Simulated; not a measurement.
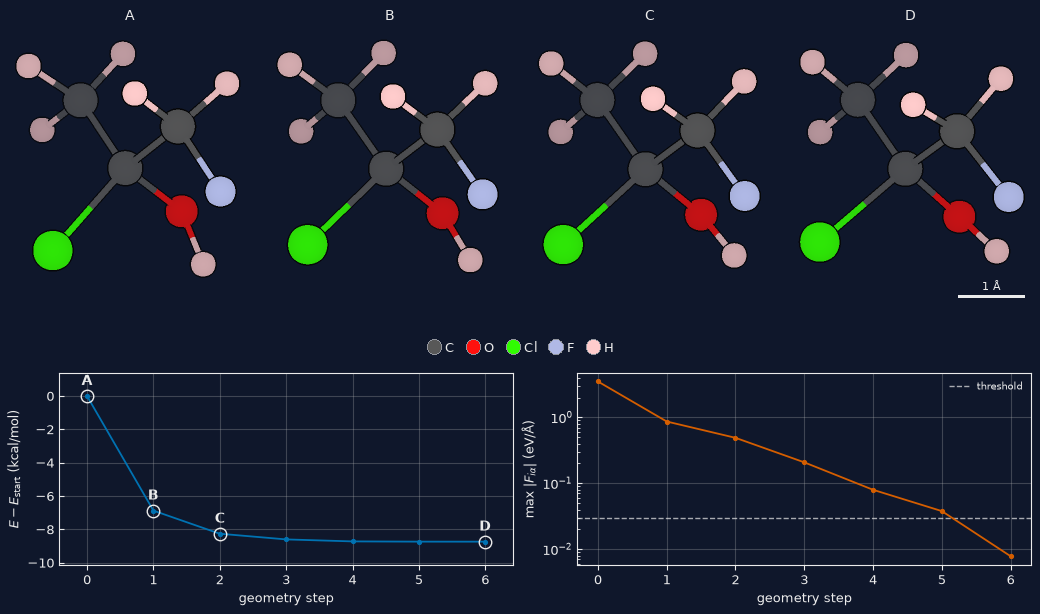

Frames of a relaxation of C3H6ClFO (coarse preliminary run), marked on the history of the run. The picture is a ball-and-stick view, seen from a free direction.

The start comes from a force field.

The calculation used RKS PBE-D4/def2-SVP. Settings: force threshold 0.03 eV/Å; at most 200 steps.

Q: Describe the path.

A: Over 6 geometry steps the energy falls by 8.73 kcal/mol. Largest force component: 3.5 eV/Å at the start, 0.0078 eV/Å at the end. An H atom moves most after the best rigid fit: 0.31 Å. By element the largest moves are H 0.31 Å, Cl 0.25 Å, F 0.21 Å, O 0.09 Å, C 0.07 Å. Among the contacts that change: C–Cl 1.808 → 1.888 Å, C–H 1.040 → 1.109 Å, C–H 1.073 → 1.114 Å, C–C 1.482 → 1.516 Å. Among the angles between lasting bonds that change: C–C–Cl 114.0° → 107.3°, H–C–H 102.5° → 108.8°, C–C–O 105.9° → 109.9°. Among other motions, groups turn about C–O by about 25°. Cost: 6 s on 4 threads of Intel Xeon 6975P-C, on a shared host. From step 0 to 1: Cl and H atoms move most (0.13 Å), energy −6.87 kcal/mol. From step 1 to 2: an H atom moves most (0.10 Å), energy −1.39 kcal/mol. From step 2 to 6: the F atom moves most (0.11 Å), energy −0.48 kcal/mol.

```csv
step,"E − E(0), kcal/mol","largest force component, eV/Å"
0,0.00,3.4987
1,-6.87,0.8650
2,-8.26,0.4892
3,-8.60,0.2078
4,-8.72,0.0797
5,-8.73,0.0379
6,-8.73,0.0078
```
